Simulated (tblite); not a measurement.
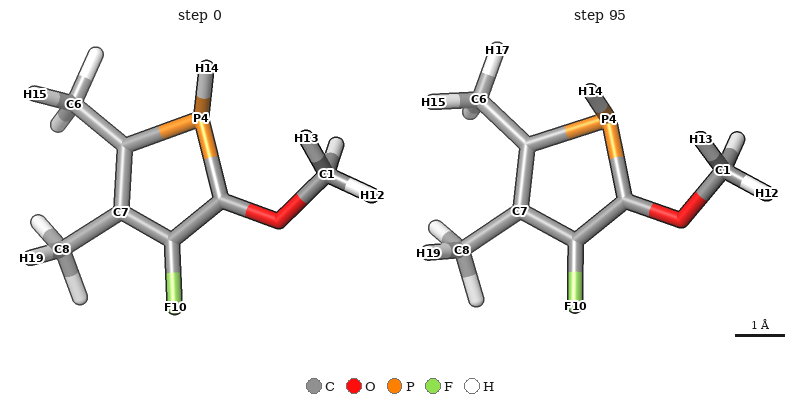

The structure of C7H10FOP before (left) and after (right) a relaxation, at one scale.

A stick model, seen at a tilt.

The calculation used GFN2-xTB geometry optimisation, gas phase in tblite 0.8.0. 

### Describe what moved and what it gained.

After 95 geometry steps the energy has fallen by 1.186 eV. An H atom moves most after the best rigid fit: 0.58 Å. Largest moves by element: H 0.58 Å, P 0.28 Å, C 0.14 Å, O 0.10 Å, F 0.04 Å. Near-neighbour distances that change, for instance: C–C 1.341 → 1.442 Å, C–O 1.402 → 1.352 Å, C–H 1.139 → 1.097 Å, C–F 1.384 → 1.349 Å. Bond angles that change, for instance: C–P–H 123.9° → 96.5°, C–P–H 118.4° → 96.3°, O–C–H 114.3° → 106.6°. Groups turn about C–C by about 20°.
